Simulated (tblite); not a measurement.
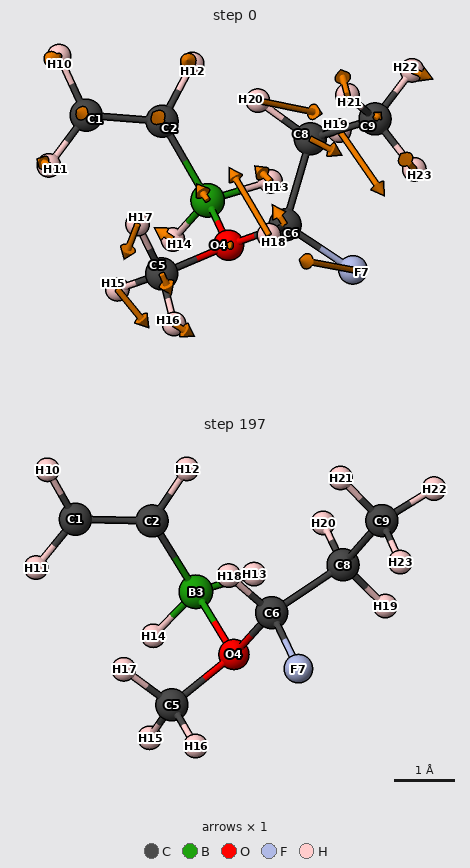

The structure of C$_{6}$H$_{14}$BFO before (top) and after (bottom) a relaxation, at one scale. The orange arrows give the displacements, at their true length.

The picture is a ball-and-stick view, seen at a tilt.

Method: GFN2-xTB geometry optimisation, gas phase in tblite. 

Describe what moved and what it gained.

H20 moves most after the best rigid fit: 1.59 Å. Largest moves by element: H 1.59 Å, F 1.57 Å, C 0.66 Å, B 0.41 Å, O 0.13 Å. Among the contacts that change: B3–O4 1.427 → 1.770 Å, O4–C6 1.335 → 1.403 Å, O4–C5 1.364 → 1.426 Å, B3–H13 1.231 → 1.182 Å. Among the angles between lasting bonds that change: C2–B3–O4 117.6° → 105.5°, O4–B3–H14 113.1° → 101.5°, B3–O4–C6 124.8° → 113.4°. Groups turn about O4–C6 by about 70°, C2–B3 by about 25°, C8–C9 by about 25°. After 197 geometry steps the energy has fallen by 1.280 eV. Cost: 2.7 s on 1 thread of Arm Neoverse N1, on a shared host.
